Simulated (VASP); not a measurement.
# Cd: surface energy and work function by face, part 2 of 4

Aim: compare the low-index faces of Cd at one level of theory.

VASP 6.6.1; r2SCAN; plane waves and PAW (Cd).

So far. Step 3 (The bulk reference, job self-consistent run, k-mesh …): The run ends at a pressure of 0.46 GPa.

## (4) Surface relaxation, 8 atoms

System of this step: Cd(0001). The cell holds 8 atoms: 8 Cd. Its edges and angles: a = 2.959 Å, b = 2.959 Å, c = 35.147 Å, α = 90.0°, β = 90.0°, γ = 60.0°. It derives from Cd. 8 layers of hcp Cd, cut at this functional's lattice. Vacuum lies along c.

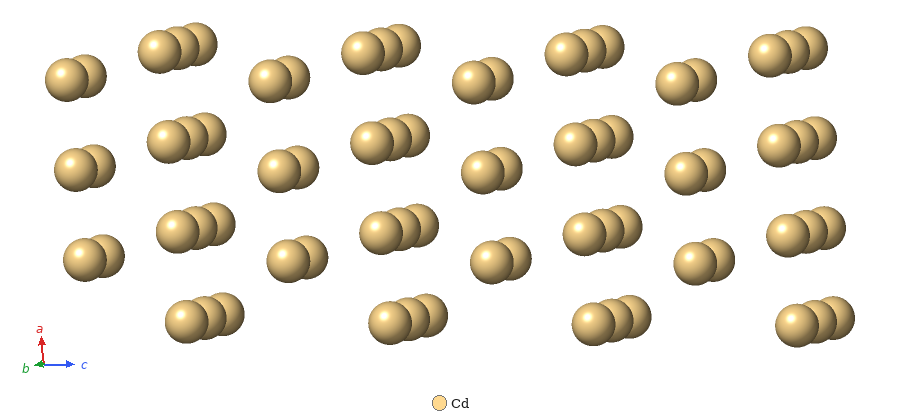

The cell of this step (cadmium orange). 3×2×1 cells are drawn. Some periodic images of atoms are drawn too.

All atoms relax at the fixed cell.

INCAR reads:

```
SYSTEM = Cd
PREC = Normal
ENCUT = 320
EDIFF = 1E-05
NELM = 120
ISMEAR = 1
SIGMA = 0.15
LREAL = .FALSE.
ALGO = Normal
METAGGA = R2SCAN
LASPH = .TRUE.
NBANDS = 59
LORBIT = 11
LWAVE = .FALSE.
LCHARG = .FALSE.
KPAR = 4
IBRION = 2
NSW = 40
ISIF = 2
EDIFFG = -0.03
POTIM = 0.4
MAXMIX = 40
```

POSCAR reads:

```
Cd
1.0
    2.9590093216      0.0000000000      0.0000000000
    1.4795046608      2.5625772425      0.0000000000
    0.0000000000      0.0000000000     35.1472876063
Cd
8
Direct
    0.6666666700      0.6666666700      0.2133877300
    0.0000000000      0.0000000000      0.2952769500
    0.6666666700      0.6666666700      0.3771661700
    0.0000000000      0.0000000000      0.4590553900
    0.6666666700      0.6666666700      0.5409446100
    0.0000000000      0.0000000000      0.6228338300
    0.6666666700      0.6666666700      0.7047230500
    0.0000000000      0.0000000000      0.7866122700
```

KPOINTS reads:

```
Automatic mesh
0
Gamma
12 12 1
0 0 0
```

Potentials, in the order of the species: Cd (PBE family, release 64).

Launch:

```bash
> mpirun -np 4 vasp_std
```

Log:

```text
[banner, memory and clock lines left out]
running    4 mpi-ranks, on    1 nodes
 distrk:  each k-point on    1 cores,    4 groups
 distr:  one band on    1 cores,    1 groups

 POSCAR found type information on POSCAR Cd
 POSCAR found :  1 types and       8 ions
 [... a notice as in an earlier step ...]

 LDA part: xc-table for (None), standard interpolation
 POSCAR, INCAR and KPOINTS ok, starting setup
 FFT: planning ... GRIDC
 FFT: planning ... GRID_SOFT
 FFT: planning ... GRID
 WAVECAR not read
 entering main loop
       N       E                     dE             d eps       ncg     rms          rms(c)
DAV:   1     0.400587295500E+03    0.40059E+03   -0.39421E+04  2402   0.107E+03
DAV:   2    -0.170735297384E+03   -0.57132E+03   -0.55759E+03  2377   0.347E+02
DAV:   3    -0.189230351329E+03   -0.18495E+02   -0.18380E+02  2473   0.707E+01
DAV:   4    -0.189328864847E+03   -0.98514E-01   -0.98387E-01  2450   0.454E+00
DAV:   5    -0.189330572361E+03   -0.17075E-02   -0.17073E-02  2546   0.486E-01    0.921E+00
DAV:   6    -0.160548251805E+03    0.28782E+02   -0.21113E+01  2491   0.343E+01    0.135E+01
DAV:   7    -0.160510062186E+03    0.38190E-01   -0.38517E-01  2416   0.480E+00    0.115E+01
DAV:   8    -0.161441888972E+03   -0.93183E+00   -0.37996E+00  2387   0.208E+01    0.833E+00
DAV:   9    -0.160943807116E+03    0.49808E+00   -0.13892E+01  2407   0.183E+01    0.160E+00
DAV:  10    -0.160579657662E+03    0.36415E+00   -0.17829E+00  2461   0.886E+00    0.142E+00
DAV:  11    -0.160590160549E+03   -0.10503E-01   -0.12544E-01  2442   0.243E+00    0.128E+00
DAV:  12    -0.160592650778E+03   -0.24902E-02   -0.41594E-03  2419   0.555E-01    0.124E+00
DAV:  13    -0.160590444595E+03    0.22062E-02   -0.49866E-04  2491   0.227E-01    0.118E+00
DAV:  14    -0.160578149819E+03    0.12295E-01   -0.21136E-01  2396   0.470E+00    0.797E-01
DAV:  15    -0.160578515653E+03   -0.36583E-03   -0.37251E-02  2389   0.117E+00    0.785E-01
DAV:  16    -0.160575707909E+03    0.28077E-02   -0.33079E-03  2460   0.419E-01    0.462E-01
DAV:  17    -0.160574260457E+03    0.14475E-02   -0.43006E-03  2423   0.472E-01    0.212E-01
DAV:  18    -0.160574173435E+03    0.87022E-04   -0.19650E-03  2482   0.312E-01    0.174E-01
DAV:  19    -0.160574326222E+03   -0.15279E-03   -0.85202E-04  2439   0.241E-01    0.140E-01
DAV:  20    -0.160574229398E+03    0.96824E-04   -0.11325E-03  2418   0.343E-01    0.568E-02
DAV:  21    -0.160574244320E+03   -0.14922E-04   -0.30141E-04  2454   0.190E-01    0.537E-02
DAV:  22    -0.160574245412E+03   -0.10925E-05   -0.30472E-05  1583   0.584E-02
   1 F= -.16057425E+03 E0= -.16057498E+03  d E =-.160574E+03
 curvature:   0.00 expect dE= 0.000E+00 dE for cont linesearch  0.000E+00
 trial: gam= 0.00000 g(F)=  0.207E-03 g(S)=  0.000E+00 ort = 0.000E+00 (trialstep = 0.100E+01)
 search vector abs. value=  0.207E-03
 bond charge predicted
       N       E                     dE             d eps       ncg     rms          rms(c)
DAV:   1    -0.160574223666E+03    0.20654E-04   -0.82638E-02  2275   0.121E+00    0.312E-02
DAV:   2    -0.160574679129E+03   -0.45546E-03   -0.17539E-03  2386   0.341E-01    0.139E-01
DAV:   3    -0.160574429318E+03    0.24981E-03   -0.15125E-03  2423   0.383E-01    0.179E-02
DAV:   4    -0.160574458198E+03   -0.28880E-04   -0.10901E-04  2316   0.735E-02    0.316E-02
DAV:   5    -0.160574454001E+03    0.41970E-05   -0.18651E-05  1425   0.296E-02
   2 F= -.16057445E+03 E0= -.16057519E+03  d E =-.208589E-03
[...]
3 F= -.16057501E+03 E0= -.16057579E+03  d E =-.769540E-03
 curvature:  -3.03 expect dE=-0.428E-03 dE for cont linesearch -0.419E-03
 ZBRENT: increasing intervall
 opt :  10.0000  next Energy=  -160.575777 (dE=-0.153E-02)
 bond charge predicted
       N       E                     dE             d eps       ncg     rms          rms(c)
DAV:   1    -0.160567999426E+03    0.70099E-02   -0.29678E+00  2242   0.723E+00    0.157E-01
DAV:   2    -0.160575854831E+03   -0.78554E-02   -0.16672E-02  2419   0.606E-01    0.320E-02
DAV:   3    -0.160575918624E+03   -0.63792E-04   -0.38767E-04  2386   0.116E-01    0.428E-02
DAV:   4    -0.160575889861E+03    0.28763E-04   -0.51713E-05  1881   0.562E-02    0.924E-03
DAV:   5    -0.160575901205E+03   -0.11344E-04   -0.79599E-06  1455   0.181E-02    0.610E-03
DAV:   6    -0.160575908471E+03   -0.72664E-05   -0.50475E-06  1433   0.272E-02
   4 F= -.16057591E+03 E0= -.16057673E+03  d E =-.166306E-02
 curvature:  -5.51 expect dE=-0.457E-03 dE for cont linesearch -0.390E-03
 trial: gam=-0.18462 g(F)=  0.828E-04 g(S)=  0.000E+00 ort = 0.121E-03 (trialstep = 0.280E+01)
 search vector abs. value=  0.452E-04
 reached required accuracy - stopping structural energy minimisation
```

The job ended after 2.1 min (4 MPI ranks of Intel Xeon 6975P-C (Granite Rapids), shared host; peak memory 0.95 GiB; 8.4 min of CPU time).

From OUTCAR (step 4):

```text
  LATTYP: Found a hexagonal cell.
 ALAT       =     2.9590093216
 C/A-ratio  =    11.8780591025

 Subroutine GETGRP returns: Found 12 space group operations
 (whereof  6 operations were pure point group operations)

The static configuration has the point symmetry C_3v.
 The point group associated with its full space group is D_3d.

 Found     19 irreducible k-points:

   k-points           NKPTS =     19   k-points in BZ     NKDIM =     19   number of bands    NBANDS=     59

   dimension x,y,z NGX =    14 NGY =   14 NGZ =  160
   dimension x,y,z NGXF=    28 NGYF=   28 NGZF=  320

   ENCUT  =  320.0 eV  23.52 Ry    4.85 a.u.   4.32  4.32 51.27*2*pi/ulx,y,z

   NELECT =      96.0000    total number of electrons

 E-fermi :   0.6420

 k-point     1 :       0.0000    0.0000    0.0000
  band No.  band energies     occupation
    ...
     47      -4.6812      2.00000
     48      -3.6474      2.00000
     49      -2.1256      2.00000
     50      -0.8707      2.00000
     51       0.5886      1.56226
     52       2.0560     -0.00000
     53       3.4420     -0.00000
     54       4.4381      0.00000
     55       4.5498      0.00000
     56       5.8508      0.00000
    ...

 k-point     2 :       0.0833    0.0000    0.0000
  band No.  band energies     occupation
    ...
     46      -5.5054      2.00000
     47      -4.5080      2.00000
     48      -3.5086      2.00000
     49      -1.8703      2.00000
     50      -0.6557      2.00000
     51       0.7837     -0.03686
     52       2.2399     -0.00000
     53       3.6144     -0.00000
     54       4.6049      0.00000
     55       4.7157      0.00000
    ...

  Total       -0.2533548     -0.2533548      0.2178930      0.0000000      0.0000000      0.0000000
  in kB       -1.5230868     -1.5230868      1.3099021      0.0000000      0.0000000      0.0000000
  external PRESSURE =      -0.5787572 kB  Pullay stress =       0.0000000 kB

  energy-cutoff  :      320.00
  volume of cell :      266.51
      direct lattice vectors                 reciprocal lattice vectors
     2.959009322  0.000000000  0.000000000     0.337950946 -0.195116070  0.000000000
     1.479504661  2.562577243  0.000000000     0.000000000  0.390232140  0.000000000
     0.000000000  0.000000000 35.147287606     0.000000000  0.000000000  0.028451698

 POSITION                                       TOTAL-FORCE (eV/Angst)
 -----------------------------------------------------------------------------------
      2.95901      1.70838      7.50628         0.000000     -0.000000     -0.001645
      0.00000      0.00000     10.37069         0.000000     -0.000000     -0.009767
      2.95901      1.70838     13.24140        -0.000000      0.000000     -0.028127
      1.47950      2.56258     16.12557         0.000000      0.000000     -0.013565
      2.95901      1.70838     19.02172         0.000000      0.000000      0.013565
      1.47950      2.56258     21.90589         0.000000     -0.000000      0.028127
      2.95901      1.70838     24.77659        -0.000000     -0.000000      0.009767
      1.47950      2.56258     27.64100        -0.000000      0.000000      0.001645
 -----------------------------------------------------------------------------------
    total drift:                               -0.000019     -0.000011     -0.002243

  FREE ENERGIE OF THE ION-ELECTRON SYSTEM (eV)
  ---------------------------------------------------
  free  energy   TOTEN  =      -160.5759084712 eV

  energy  without entropy=     -160.5783849340  energy(sigma->0) =     -160.57673396

 total charge
# of ion       s       p       d       tot
------------------------------------------
    1        0.530   0.301   9.464  10.295
    2        0.524   0.325   9.463  10.312
    3        0.521   0.324   9.465  10.310
    4        0.525   0.317   9.467  10.309
    5        0.525   0.317   9.467  10.309
    6        0.521   0.324   9.465  10.310
    7        0.524   0.325   9.463  10.312
    8        0.530   0.301   9.464  10.295
--------------------------------------------------
tot          4.201   2.534  75.718  82.453

[... 1 part as in an earlier step ...]

[... 7 further parts left out ...]
```

CONTCAR:

```
Cd
   1.00000000000000
     2.9590093216000000    0.0000000000000000    0.0000000000000000
     1.4795046608000000    2.5625772425000002    0.0000000000000000
     0.0000000000000000    0.0000000000000000   35.1472876062999973
  Cd
     8
Direct
     0.6666666699999979    0.6666666699999979    0.2135665254005291
     0.0000000000000000    0.0000000000000000    0.2950638579876324
     0.6666666699999979    0.6666666699999979    0.3767401899388086
     0.0000000000000000    1.0000000000000000    0.4587998916524130
     0.6666666699999979    0.6666666699999979    0.5412001083475870
     0.0000000000000000    1.0000000000000000    0.6232598100611915
     0.6666666699999979    0.6666666699999979    0.7049361420123675
     0.0000000000000000    1.0000000000000000    0.7864334745994709
```

The run keeps the 12 symmetry operations of its start, so it cannot find a distortion of lower symmetry.

Step by step:

```tsv
step	energy less that of the first step (eV)	largest force (eV/Å)
1	0.0000	0.0388
2	-0.0002	0.0409
3	-0.0008	0.0344
4	-0.0017	0.0281
```

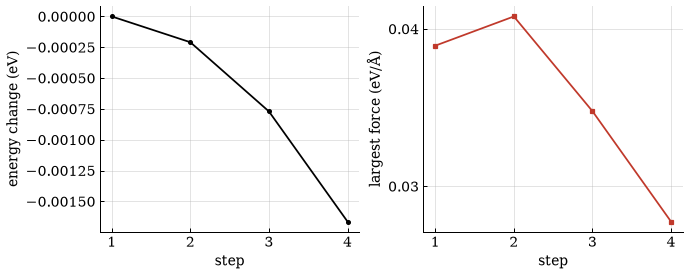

Energy and largest force along the relaxation.

The atoms that moved most (Å):

```tsv
atom	dx	dy	dz	length
Cd3	0.000	0.000	-0.015	0.015
Cd6	0.000	0.000	0.015	0.015
Cd4	0.000	0.000	-0.009	0.009
Cd5	0.000	0.000	0.009	0.009
Cd7	0.000	0.000	0.007	0.007
Cd2	0.000	0.000	-0.007	0.007
Cd1	0.000	0.000	0.006	0.006
Cd8	0.000	0.000	-0.006	0.006
```

Final coordinates:

```cif
data_structure
_symmetry_space_group_name_H-M 'P 1'
_symmetry_Int_Tables_number 1
_cell_length_a 2.9590
_cell_length_b 2.9590
_cell_length_c 35.1473
_cell_angle_alpha 90.000
_cell_angle_beta 90.000
_cell_angle_gamma 60.000
_cell_volume 266.51
loop_
_atom_site_label
_atom_site_type_symbol
_atom_site_fract_x
_atom_site_fract_y
_atom_site_fract_z
_atom_site_occupancy
Cd1 Cd 0.66667 0.66667 0.21357 1
Cd2 Cd 0.00000 0.00000 0.29506 1
Cd3 Cd 0.66667 0.66667 0.37674 1
Cd4 Cd 0.00000 0.00000 0.45880 1
Cd5 Cd 0.66667 0.66667 0.54120 1
Cd6 Cd 0.00000 0.00000 0.62326 1
Cd7 Cd 0.66667 0.66667 0.70494 1
Cd8 Cd 0.00000 0.00000 0.78643 1
```

This step gave:

```yaml
electronic_cycles: 37
electrons: 96
free_energy_toten: -160.5759 eV
energy_at_zero_smearing: -160.5767 eV
fermi_energy: 0.642 eV
```

The run ended after 4 ionic steps, 0.002 eV below its first step, once the forces on the free atoms met EDIFFG = -0.03.

(Continued in part 3 of 4.)

[Lines on the potential files, build, host, timing and source positions are cut from VASP's logs without a mark.]

[Logs are printed without paths, hosts, clocks, repeated set-up lines and the standing remarks that a program may print on its own settings, such as how far it seeks lower states.]

[Hosts, paths, dates, database ids (printed as entryN), source tags and the programs' standing remarks are cut or masked in the printed files.]

[Runs that stopped without an error message from VASP are left out.]

[In band tables of VASP the shares of atoms and orbitals are scaled to a sum of 1 inside the atoms' spheres.]
